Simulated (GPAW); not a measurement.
# Pd chain with one Zn atom in line: one junction, four ways to compute it

The conductance of a Pd chain with one Zn atom in line at zero bias, for electrons of each energy, on one geometry (GPAW), by PBE and DZP basis; PBE and SZP basis; PBE and SZ basis; revPBE and DZP basis. SZ, SZP and DZP are atomic-orbital bases of growing size. The atoms stand where they were built, without relaxation. Both spins are treated alike.

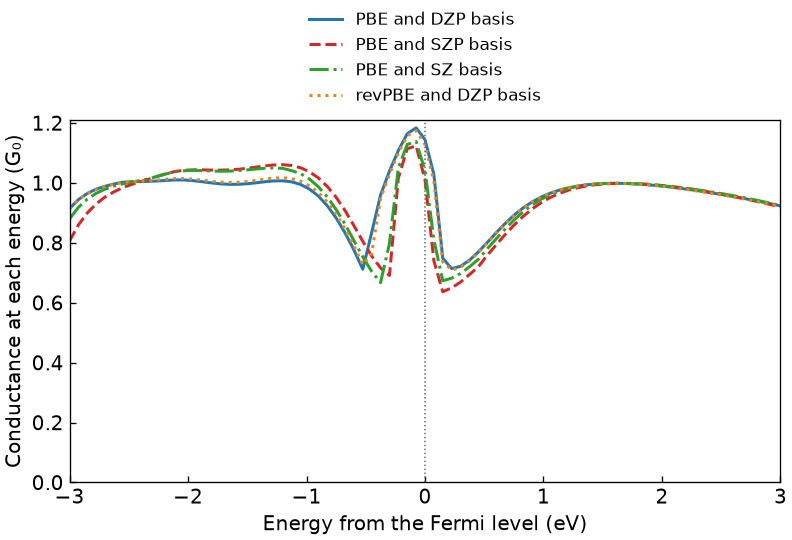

```
                 run  conductance at the Fermi level (G₀ = 2e²/h)
   PBE and DZP basis                                         1.14
   PBE and SZP basis                                         1.01
    PBE and SZ basis                                         1.04
revPBE and DZP basis                                         1.13
```

At the Fermi level the conductances lie within 14 % of each other. The largest difference from the first one anywhere in the window is 0.35 G₀. Peaks and dips narrower than the step between energies can be missed or misdrawn.

Wall times in the study that this comes from, which may hold more runs than are used here (GPAW, transmission, ZnPd14, 15 atoms, k-mesh 1×1×2, transverse mesh 1×1), all on 1 thread of Arm Neoverse N1, shared host:

| level | basis | wall time |
| --- | --- | --- |
| PBE, LCAO | dzp | 6.6 min |
| PBE, LCAO | szp(dzp) | 4.5 min |
| PBE, LCAO | sz(dzp) | 3.7 min |
| revPBE, LCAO | dzp | 7.2 min |
